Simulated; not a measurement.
# A breaking trace: O2, between Co (111) faces with pyramids

When does the contact break, and what does it conduct before?

Calculated with an electronic-structure code; DFT PBE, plane waves, PAW; relaxation of a junction, electrodes held but for their tips, in the first sound run; inputs show where later runs differ.

**1. Set-up**

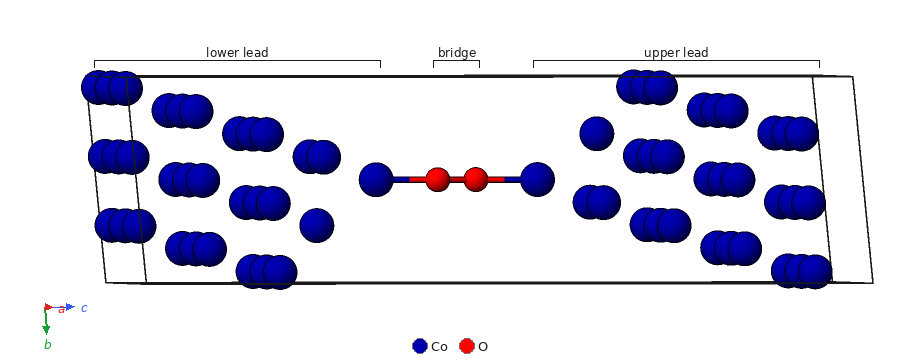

The starting structure, seen from the side, with the c axis across the page (cobalt blue, oxygen red).

The cell holds 64 atoms: 62 Co and 2 O. Its edges and angles: a = 7.467 Å, b = 7.467 Å, c = 23.146 Å, α = 90.0°, β = 90.0°, γ = 60.0°. Electrodes: Co (111) 3x3 face with a four-atom pyramid; the apex atoms were set 5.140 Å apart. Regions: lower lead, 31 atoms (31 Co); bridge, 2 atoms (2 O); upper lead, 31 atoms (31 Co). The structure is stacked along c, and the current runs across the ab planes.

**2. Relaxing the junction, displacement 0 Å**

The bridge and the electrodes' tips relax, while 54 atoms stay at the lead's spacing, so that the ends still repeat as a lead.

Contents of input.yaml:

```yaml
crystal:
  lattice:
    - [7.4670476093, 0.0, 0.0]
    - [3.7335238047, 6.4666529209, 0.0]
    - [0.0, 0.0, 23.1459383153]
  atoms:
    - { symbol: Co, position: [0.722222222, 0.722222222, 0.0], spin: 1.6 }
    - { symbol: Co, position: [0.722222222, 0.055555556, 0.0], spin: 1.6 }
    - { symbol: Co, position: [0.722222222, 0.388888889, 0.0], spin: 1.6 }
    - { symbol: Co, position: [0.055555556, 0.722222222, 0.0], spin: 1.6 }
    - { symbol: Co, position: [0.055555556, 0.055555556, 0.0], spin: 1.6 }
    - { symbol: Co, position: [0.055555556, 0.388888889, 0.0], spin: 1.6 }
    - { symbol: Co, position: [0.388888889, 0.722222222, 0.0], spin: 1.6 }
    - { symbol: Co, position: [0.388888889, 0.055555556, 0.0], spin: 1.6 }
    - { symbol: Co, position: [0.388888889, 0.388888889, 0.0], spin: 1.6 }
    - { symbol: Co, position: [0.833333333, 0.833333333, 0.087802573], spin: 1.6 }
    - { symbol: Co, position: [0.833333333, 0.166666667, 0.087802573], spin: 1.6 }
    - { symbol: Co, position: [0.833333333, 0.5, 0.087802573], spin: 1.6 }
    - { symbol: Co, position: [0.166666667, 0.833333333, 0.087802573], spin: 1.6 }
    - { symbol: Co, position: [0.166666667, 0.166666667, 0.087802573], spin: 1.6 }
    - { symbol: Co, position: [0.166666667, 0.5, 0.087802573], spin: 1.6 }
    - { symbol: Co, position: [0.5, 0.833333333, 0.087802573], spin: 1.6 }
    - { symbol: Co, position: [0.5, 0.166666667, 0.087802573], spin: 1.6 }
    - { symbol: Co, position: [0.5, 0.5, 0.087802573], spin: 1.6 }
    - { symbol: Co, position: [0.944444444, 0.944444444, 0.175605147], spin: 1.6 }
    - { symbol: Co, position: [0.944444444, 0.277777778, 0.175605147], spin: 1.6 }
    - { symbol: Co, position: [0.944444444, 0.611111111, 0.175605147], spin: 1.6 }
    - { symbol: Co, position: [0.277777778, 0.944444444, 0.175605147], spin: 1.6 }
    - { symbol: Co, position: [0.277777778, 0.277777778, 0.175605147], spin: 1.6 }
    - { symbol: Co, position: [0.277777778, 0.611111111, 0.175605147], spin: 1.6 }
    - { symbol: Co, position: [0.611111111, 0.944444444, 0.175605147], spin: 1.6 }
    - { symbol: Co, position: [0.611111111, 0.277777778, 0.175605147], spin: 1.6 }
    - { symbol: Co, position: [0.611111111, 0.611111111, 0.175605147], spin: 1.6 }
    - { symbol: Co, position: [0.388888889, 0.388888889, 0.26340772], spin: 1.6 }
    - { symbol: Co, position: [0.722222222, 0.388888889, 0.26340772], spin: 1.6 }
    - { symbol: Co, position: [0.388888889, 0.722222222, 0.26340772], spin: 1.6 }
    - { symbol: Co, position: [0.5, 0.5, 0.345064113], spin: 1.6 }
    - { symbol: O, position: [0.533480435, 0.5, 0.428016032], spin: 0.4 }
    - { symbol: O, position: [0.466519565, 0.5, 0.484181394], spin: 0.4 }
    - { symbol: Co, position: [0.5, 0.5, 0.567133313], spin: 1.6 }
    - { symbol: Co, position: [0.611111111, 0.611111111, 0.648789706], spin: 1.6 }
    - { symbol: Co, position: [0.277777778, 0.611111111, 0.648789706], spin: 1.6 }
    - { symbol: Co, position: [0.611111111, 0.277777778, 0.648789706], spin: 1.6 }
    - { symbol: Co, position: [0.388888889, 0.388888889, 0.73659228], spin: 1.6 }
    - { symbol: Co, position: [0.388888889, 0.722222222, 0.73659228], spin: 1.6 }
    - { symbol: Co, position: [0.388888889, 0.055555556, 0.73659228], spin: 1.6 }
    - { symbol: Co, position: [0.722222222, 0.388888889, 0.73659228], spin: 1.6 }
    - { symbol: Co, position: [0.722222222, 0.722222222, 0.73659228], spin: 1.6 }
    - { symbol: Co, position: [0.722222222, 0.055555556, 0.73659228], spin: 1.6 }
    - { symbol: Co, position: [0.055555556, 0.388888889, 0.73659228], spin: 1.6 }
    - { symbol: Co, position: [0.055555556, 0.722222222, 0.73659228], spin: 1.6 }
    - { symbol: Co, position: [0.055555556, 0.055555556, 0.73659228], spin: 1.6 }
    - { symbol: Co, position: [0.5, 0.5, 0.824394853], spin: 1.6 }
    - { symbol: Co, position: [0.5, 0.833333333, 0.824394853], spin: 1.6 }
    - { symbol: Co, position: [0.5, 0.166666667, 0.824394853], spin: 1.6 }
    - { symbol: Co, position: [0.833333333, 0.5, 0.824394853], spin: 1.6 }
    - { symbol: Co, position: [0.833333333, 0.833333333, 0.824394853], spin: 1.6 }
    - { symbol: Co, position: [0.833333333, 0.166666667, 0.824394853], spin: 1.6 }
    - { symbol: Co, position: [0.166666667, 0.5, 0.824394853], spin: 1.6 }
    - { symbol: Co, position: [0.166666667, 0.833333333, 0.824394853], spin: 1.6 }
    - { symbol: Co, position: [0.166666667, 0.166666667, 0.824394853], spin: 1.6 }
    - { symbol: Co, position: [0.611111111, 0.611111111, 0.912197427], spin: 1.6 }
    - { symbol: Co, position: [0.611111111, 0.944444444, 0.912197427], spin: 1.6 }
    - { symbol: Co, position: [0.611111111, 0.277777778, 0.912197427], spin: 1.6 }
    - { symbol: Co, position: [0.944444444, 0.611111111, 0.912197427], spin: 1.6 }
    - { symbol: Co, position: [0.944444444, 0.944444444, 0.912197427], spin: 1.6 }
    - { symbol: Co, position: [0.944444444, 0.277777778, 0.912197427], spin: 1.6 }
    - { symbol: Co, position: [0.277777778, 0.611111111, 0.912197427], spin: 1.6 }
    - { symbol: Co, position: [0.277777778, 0.944444444, 0.912197427], spin: 1.6 }
    - { symbol: Co, position: [0.277777778, 0.277777778, 0.912197427], spin: 1.6 }
magnetization:
  spin_polarized: true
kpoints:
  mp_grid: { grid: [2, 2, 1] }
scf:
  occupations: { method: fermi_dirac, width: 0.1 }
hamiltonian:
  xc: pbe
relax:
  constraints:
    - { sites: [0, 1, 2, 3, 4, 5, 6, 7, 8, 9, 10, 11, 12, 13, 14, 15, 16, 17, 18, 19, 20, 21, 22, 23, 24, 25, 26, 37, 38, 39, 40, 41, 42, 43, 44, 45, 46, 47, 48, 49, 50, 51, 52, 53, 54, 55, 56, 57, 58, 59, 60, 61, 62, 63] }
  f_tol: 0.05
  max_steps: 45
```

Launch:

```sh
dft run input.yaml --threads 16 --pin off --max-ram 61440MiB --backend cuda --events-out ev --progress --plain --runs-dir out
```

Numbers of over 12 decimals in the logs are rounded to 6 here.

Log:

```text
Engine: dft, aarch64-unknown-linux-gnu
Pseudopotentials: kind: paw
Pseudopotential: Co, paw, valence charge 17, recommended cutoff 420 eV (normal), Co.paw
Pseudopotential: O, paw, valence charge 6, recommended cutoff 420 eV (normal), O.paw
Functional definition: PBE
  parameter kappa = 0.804
  parameter beta = 0.066725
  exchange = pbe_x(kappa = kappa, mu = beta*pi^2/3)
  correlation = pbe_c(beta = beta)
[...]
Crystal: 64 atoms, lattice volume = 1117.643 Å³
Basis set: ecut = 420 eV, 21845 PW (Γ), exchange–correlation on 100×100×320 points (8 copies of the dense FFT grid, shifted against one another)
Bands: 700, of which v1, the nominal top of the filled ones, is band 533 counted from 1 (532 counted from 0)
Symmetry: 2 space group operations
Space group: P-1 (ITA 2), of the structure as read, at distance tolerance 1.0e-4 Å
Magnetic group: BNS 2.4 (UNI 4), of the structure as read, at distance tolerance 1.0e-4 Å
k-points: 4
Non-local potential: Co, projectors of the file, l = 0: 3, l = 1: 2, l = 2: 3, l = 3: 1
Non-local potential: O, projectors of the file, l = 0: 2, l = 1: 2, l = 2: 1
PAW form: soft (Blöchl's): semilocal exchange-correlation on the pseudo side does not see the compensation charge
PAW one-centre angular grid: Co, 590 points (default); XC on 64 Gauss nodes
PAW one-centre angular grid: O, 110 points (default); XC on 64 Gauss nodes
Initial density: superposition of atomic densities (chi_scale 0.1, normalization cell, long waves of neutral atoms (reshape's long-wave potential 5.52 eV rms, cloud 1.92 Å wide))
Starting moments: Σ|m| = 100 μB on 64 of 64 sites
Initial wavefunctions: pseudopotential atomic-orbital guess
[...]
Functional: x = pbe(κ = 0.804, μ = 0.219515), c = pbe(β = 0.066725)
SCF iter   1: F=—  HF=-318920.284796 eV  |F-HF|=—  |Δ(HF+E_count)|=         —  Δρ=7.32e-2 (↑4.64e-2 ↓7.32e-2)  dr2=1.16e3  dr2_m=1.27e1  M=99.794 μB ∫|m|=103.216 μB  β_m=0.30  ethr=3.10e-3  ⟨swp⟩=7.9  Hψ=24313  notcnv=0  defer=328
Mixer restart at iter 1: flushing history
preconditioner: auto → none  [metal: Δε(μ)=0.006 eV  Ē_g=7.280 eV  σ=0.100 eV  W_gap=0.02  n_scr=384 (ndim 8)  ℏωp=26.5 eV  f_vac=0.314  D(μ)=86.06/eV (n_scr^D=980)  sad-step TF]
SCF iter   2: F=—  HF=-318926.268670 eV  |F-HF|=—  |Δ(HF+E_count)|=    5.98e0  Δρ=4.62e-2 (↑4.06e-2 ↓4.62e-2)  dr2=8.71e2  dr2_m=1.10e1  M=100.956 μB ∫|m|=105.400 μB  β_m=0.26  ethr=3.10e-3  ⟨swp⟩=4.0  Hψ=12375  notcnv=0  defer=645
[...]
SCF iter  29: F=-318933.358074 eV  HF=-318933.358101 eV  |F-HF|=2.68e-5  |Δ(HF+E_count)|=   4.66e-7  Δρ=2.80e-5 (↑1.32e-5 ↓2.80e-5)  dr2=2.95e-5  dr2_m=1.85e-6  M=106.349 μB ∫|m|=115.972 μB  ethr=2.21e-9  ⟨swp⟩=1.0  Hψ=11294  notcnv=0
SCF 1 converged in 29 iterations: F = -318933.358074 eV  dr2 = 2.95e-5
  greatest PAW one-centre occupation: 1.002 electrons in one spin orbital (limit 2), on the Co atom at site 35 (counted from 0), in its partial waves of l = 1
relax step   1: F+E_penalty+E_count = -318933.35807409 eV  Δ(F+E_penalty+E_count) = +0.000e0 eV  max|allowed force component| = 9.221e-1 eV/Å  Δτ_max = 0.0000 Å  (29 SCF iters, dr2 threshold 6.25e-5 eV, accepted)
[...]
Starting moments: Σ|m| = 100 μB on 64 of 64 sites; this step starts from the density that it was given
[...]
iter 1 solved again at ethr=1.34e-5 eV; its pass at ethr=3.10e-3 eV (dr2=1.42e-1 eV) is discarded
SCF iter   1: F=—  HF=-318933.560279 eV  |F-HF|=—  |Δ(HF+E_count)|=         —  Δρ=4.71e-3 (↑4.71e-3 ↓4.45e-3)  dr2=1.31e-1  dr2_m=1.67e-1  M=106.314 μB ∫|m|=115.900 μB  β_m=0.65  ethr=1.34e-5  ⟨swp⟩=2.9  Hψ=19813  notcnv=0  defer=678
preconditioner: auto → none  [metal: Δε(μ)=0.004 eV  Ē_g=7.190 eV  σ=0.100 eV  W_gap=0.01  n_scr=108 (ndim 8)  ℏωp=26.5 eV  f_vac=0.329  D(μ)=68.20/eV (n_scr^D=648)]
SCF iter   2: F=—  HF=-318933.704810 eV  |F-HF|=—  |Δ(HF+E_count)|=   1.45e-1  Δρ=3.80e-3 (↑2.58e-3 ↓3.80e-3)  dr2=3.33e0  dr2_m=4.92e-2  M=106.565 μB ∫|m|=116.189 μB  β_m=0.30  ethr=1.23e-5  ⟨swp⟩=3.0  Hψ=10970  notcnv=0  defer=678  recentre
[...]
SCF 2 converged in 16 iterations: F = -318933.614481 eV  dr2 = 4.27e-5
[...]
SCF 3 converged in 33 iterations: F = -318933.792708 eV  dr2 = 6.92e-6
[...]
SCF 4 converged in 18 iterations: F = -318933.835655 eV  dr2 = 3.16e-5
[...]
SCF 5 converged in 27 iterations: F = -318933.851368 eV  dr2 = 6.29e-7
[...]
SCF 6 converged in 15 iterations: F = -318933.854302 eV  dr2 = 2.42e-6
[...]
SCF 7 converged in 27 iterations: F = -318933.855319 eV  dr2 = 3.89e-8
[...]
SCF 8 converged in 20 iterations: F = -318933.855520 eV  dr2 = 6.57e-8
[...]
SCF converged after 20 iterations
[...]
- { symbol: Co, position: [0.722222, 0.388889, -2.1874998752495487e-10] }
    - { symbol: Co, position: [0.055556, 0.722222222, -2.1874998752495487e-10] }
    - { symbol: Co, position: [0.055556, 0.055555556, -2.1874998752495487e-10] }
    - { symbol: Co, position: [0.055556, 0.388889, -2.1874998752495487e-10] }
    - { symbol: Co, position: [0.388888889, 0.722222222, -2.1874998752495487e-10] }
    - { symbol: Co, position: [0.388888889, 0.055555556, -2.1874998752495487e-10] }
    - { symbol: Co, position: [0.388889, 0.388889, -2.1874998752495487e-10] }
    - { symbol: Co, position: [0.833333, 0.833333, 0.087803] }
    - { symbol: Co, position: [0.833333, 0.166666667, 0.087803] }
    - { symbol: Co, position: [0.833333, 0.5, 0.087803] }
    - { symbol: Co, position: [0.166667, 0.833333, 0.087803] }
    - { symbol: Co, position: [0.166666667, 0.166666667, 0.087803] }
    - { symbol: Co, position: [0.166667, 0.5, 0.087803] }
    - { symbol: Co, position: [0.500000, 0.833333, 0.087803] }
    - { symbol: Co, position: [0.5, 0.166666667, 0.087803] }
    - { symbol: Co, position: [0.5, 0.5, 0.087803] }
    - { symbol: Co, position: [0.944444444, 0.944444444, 0.175605] }
    - { symbol: Co, position: [0.944444, 0.277777778, 0.175605] }
    - { symbol: Co, position: [0.944444, 0.611111111, 0.175605] }
    - { symbol: Co, position: [0.277778, 0.944444444, 0.175605] }
    - { symbol: Co, position: [0.277778, 0.277777778, 0.175605] }
    - { symbol: Co, position: [0.277778, 0.611111111, 0.175605] }
    - { symbol: Co, position: [0.611111, 0.944444444, 0.175605] }
    - { symbol: Co, position: [0.611111111, 0.277777778, 0.175605] }
    - { symbol: Co, position: [0.611111111, 0.611111111, 0.175605] }
    - { symbol: Co, position: [0.395713, 0.395743, 0.261154] }
    - { symbol: Co, position: [0.710042, 0.394590, 0.259879] }
    - { symbol: Co, position: [0.394588, 0.710058, 0.259889] }
    - { symbol: Co, position: [0.494498, 0.494590, 0.350854] }
    - { symbol: O, position: [0.525647, 0.525815, 0.429182] }
    - { symbol: O, position: [0.474353, 0.474185, 0.483015] }
    - { symbol: Co, position: [0.505502, 0.505410, 0.561343] }
    - { symbol: Co, position: [0.604287, 0.604257, 0.651044] }
    - { symbol: Co, position: [0.289958, 0.605410, 0.652318] }
    - { symbol: Co, position: [0.605412, 0.289942, 0.652309] }
    - { symbol: Co, position: [0.388889, 0.388889, 0.736592] }
    - { symbol: Co, position: [0.388888889, 0.722222222, 0.736592] }
    - { symbol: Co, position: [0.388888889, 0.055555556, 0.736592] }
    - { symbol: Co, position: [0.722222, 0.388889, 0.736592] }
    - { symbol: Co, position: [0.722222, 0.722222222, 0.736592] }
    - { symbol: Co, position: [0.722222, 0.055555556, 0.736592] }
    - { symbol: Co, position: [0.055556, 0.388889, 0.736592] }
[...]
- { symbol: Co, position: [0.166667, 0.5, 0.824395] }
    - { symbol: Co, position: [0.166667, 0.833333, 0.824395] }
    - { symbol: Co, position: [0.166666667, 0.166666667, 0.824395] }
    - { symbol: Co, position: [0.611111111, 0.611111111, 0.912197] }
    - { symbol: Co, position: [0.611111, 0.944444444, 0.912197] }
    - { symbol: Co, position: [0.611111111, 0.277777778, 0.912197] }
    - { symbol: Co, position: [0.944444, 0.611111111, 0.912197] }
    - { symbol: Co, position: [0.944444444, 0.944444444, 0.912197] }
    - { symbol: Co, position: [0.944444, 0.277777778, 0.912197] }
    - { symbol: Co, position: [0.277778, 0.611111111, 0.912197] }
    - { symbol: Co, position: [0.277778, 0.944444444, 0.912197] }
    - { symbol: Co, position: [0.277778, 0.277777778, 0.912197] }
```

It took 71 s on 1 × NVIDIA GB200 with 16 threads of Arm Neoverse V2, shared host; peak memory 2.3 GiB.

Step by step:

```tsv
step	energy less that of the first step (eV)	largest force component (eV/Å)
1	0.0000	0.9221
2	-0.2564	0.7950
3	-0.4346	0.4926
4	-0.4776	0.1592
5	-0.4933	0.1575
6	-0.4962	0.0674
7	-0.4972	0.0536
8	-0.4974	0.0054
```

The run keeps the 2 symmetry operations that it works with, so distortions that break them were not tested.

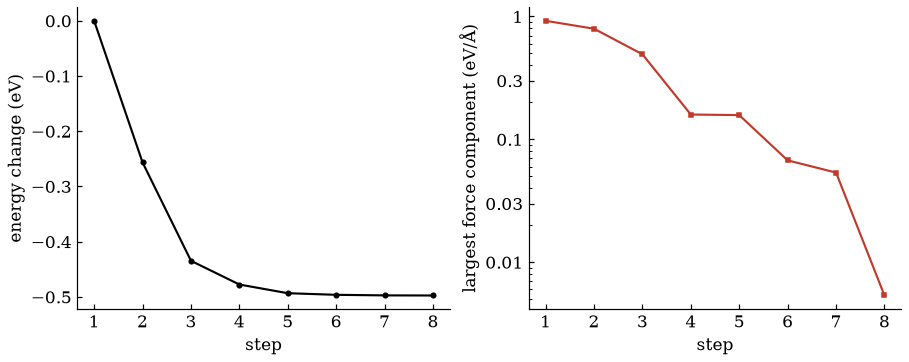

Energy and largest force along the relaxation.

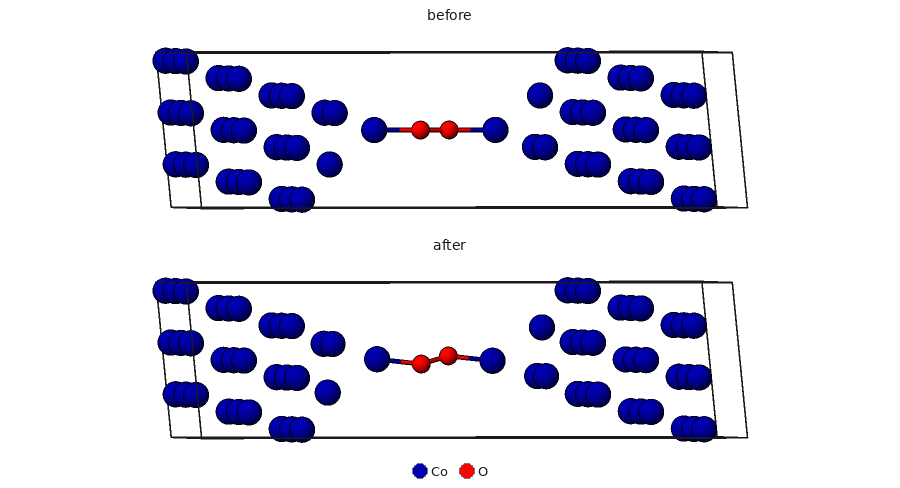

Before and after, at one scale.

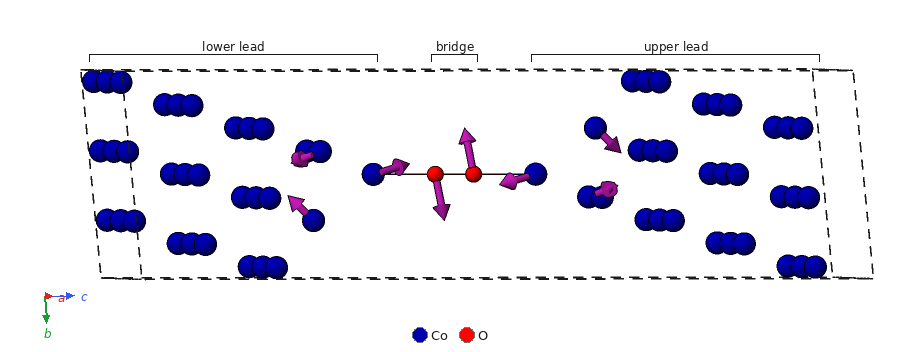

Displacements in the relaxation, exaggerated; the longest in the cell stands for 0.17 Å.

The atoms that moved most (Å):

```tsv
atom	dx	dy	dz	length
O32	0.038	0.167	0.027	0.173
O33	-0.038	-0.167	-0.027	0.173
Co31	-0.061	-0.035	0.134	0.151
Co34	0.061	0.035	-0.134	0.151
Co36	0.070	-0.037	0.082	0.114
Co29	-0.070	0.037	-0.082	0.114
Co37	0.003	0.079	0.081	0.113
Co30	-0.003	-0.079	-0.081	0.113
```

Numbers from this step:

```yaml
energy_at_zero_smearing: -318932.7355 eV
total_moment: 106.4 μB
absolute_moment: 115.9 μB
```

Site moment by element, in μB:

```tsv
element	atoms	mean	spread (r.m.s.)	least	largest
Co	62	1.76	0.09	1.70	1.99
O	2	0.16	0.00	0.16	0.16
```

The atoms farthest from the mean of their element:

```tsv
atom	x, y, z (Å)	site moment (μB)
Co37	5.60, 1.87, 15.10	1.99
Co30	5.60, 4.59, 6.02	1.99
Co29	6.78, 2.55, 6.02	1.99
Co36	4.43, 3.91, 15.10	1.99
Co28	4.43, 2.56, 6.04	1.97
Co35	6.77, 3.91, 15.07	1.97
Co34	5.66, 3.27, 12.99	1.86
Co31	5.54, 3.20, 8.12	1.86
```

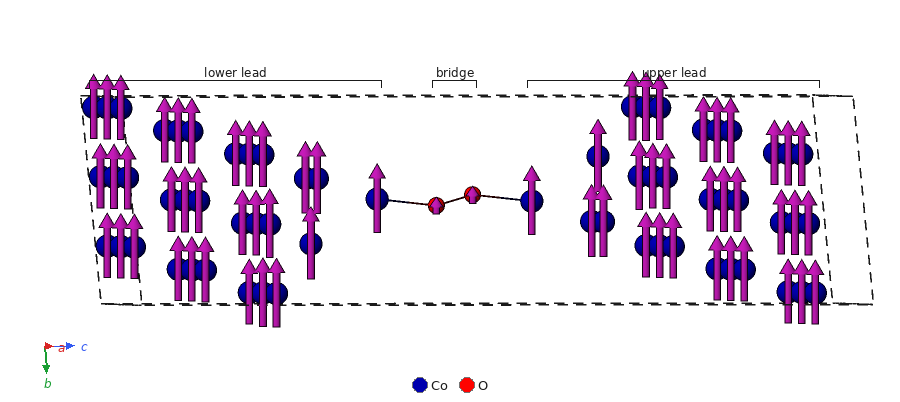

Site moment as arrows, the longest 1.99 μB. Up and down stand for the sign. Arrows give size and sign along the axis of quantisation, drawn up and down the page. Each arrow also spans its atom, so small moments look longer than they are.

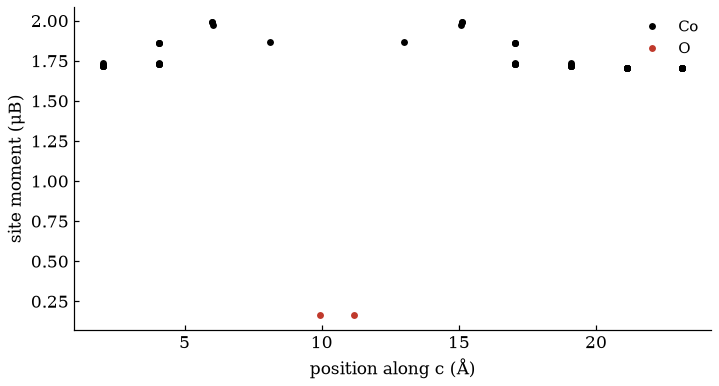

Site moment along the cell.

The largest force component on a free atom ends at 0.005 eV/Å, under the limit of 0.05. The apex atoms end 4.87 Å apart, and their nearest bridge atoms lie at 1.86 Å (Co–O) and 1.86 Å (Co–O).

(Part 1 of 4 ends here.)

[Logs are printed without paths, hosts, clocks, repeated set-up lines and the standing remarks that a program may print on its own settings, such as how far it seeks lower states.]

[Hosts, paths, dates, database ids (printed as entryN), source tags and the programs' standing remarks are cut or masked in the printed files.]
